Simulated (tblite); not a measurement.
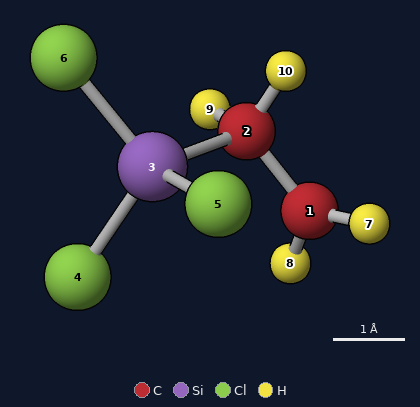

Fig. 1: The structure (ball-and-stick view, seen at an oblique angle; atoms are numbered from 1 in the order of the input). Bond lengths as drawn: Cl–Si 2.02 to 2.03 Å, C–C 1.46 Å, C–H 1.07 to 1.09 Å and C–Si 1.94 Å.

# C2H4Cl3Si: frequency calculation

The run: frequency calculation of C2H4Cl3Si, multiplicity 2. Method and program: GFN2-xTB harmonic vibrations, gas phase (tblite 0.8.0).

## The program's output
```
mode    cm-1     km/mol
  1      57.3      0.42
  2      88.3      0.67
  3     119.8      0.59
  4     141.3      6.49
  5     157.5     12.42
  6     175.8     16.81
  7     248.9      2.17
  8     264.7     18.94
  9     403.1     13.60
 10     497.6    126.74
 11     511.6     79.61
 12     514.5     56.87
 13     651.2     40.35
 14     747.3     51.16
 15     942.8     36.85
 16    1128.5     13.41
 17    1184.9     28.45
 18    1200.7      1.53
 19    1396.0      1.34
 20    1444.5      4.92
 21    2967.1     12.78
 22    2970.8     18.57
 23    3142.9      5.40
 24    3186.3     19.74
ZPE 144.409  H(298)-E 171.191  G(298)-E 50.773 kJ/mol  S 403.88 J/(mol K)
```

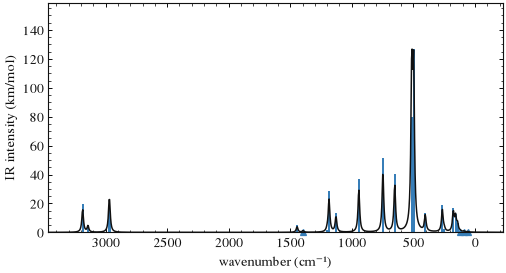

Fig. 2: Harmonic infrared spectrum, unscaled: sticks (degenerate modes added up, dark ones marked on the axis) with a Lorentzian envelope of 16 cm⁻¹ full width, scaled to the tallest stick. 24 modes from 57 to 3186 cm⁻¹, none imaginary. The strongest line is at 498 cm⁻¹ (127 km/mol).

This output came from the following input.

## Input
```
{"job": {"kind": "ir", "xc": "GFN2-xTB", "basis": "xTB"}, "charge": 0, "multiplicity": 2}
C     -1.162638     0.161811     0.658820
C     -0.387344    -0.340147    -0.477596
Si     1.475890     0.184378    -0.307304
Cl     1.586074     2.197161    -0.233852
Cl     2.220931    -0.594050     1.397968
Cl     2.565092    -0.486975    -1.879938
H     -1.202121    -0.393775     1.574263
H     -1.556942     1.158258     0.647499
H     -0.768760     0.062090    -1.417053
H     -0.429573    -1.429120    -0.528292
```

The first line tells a small driver script what to run in tblite; the rest is the geometry in Å.

Launched with:
```bash
OMP_NUM_THREADS=1 python <driver script> task.json out
```

## Summary

| quantity | value |
| --- | --- |
| outcome | converged |
| total energy | −591.4938 eV |
| zero-point energy | 34.5150 kcal/mol |
| hardware | 1 CPU thread, shared host |
| peak memory | 0.31 GiB |

Time and hardware: the GFN2-xTB harmonic vibrations run behind this (10 atoms in its input) took 0.36 s of wall time on one thread of Arm Neoverse V2. The machine was shared with other jobs.
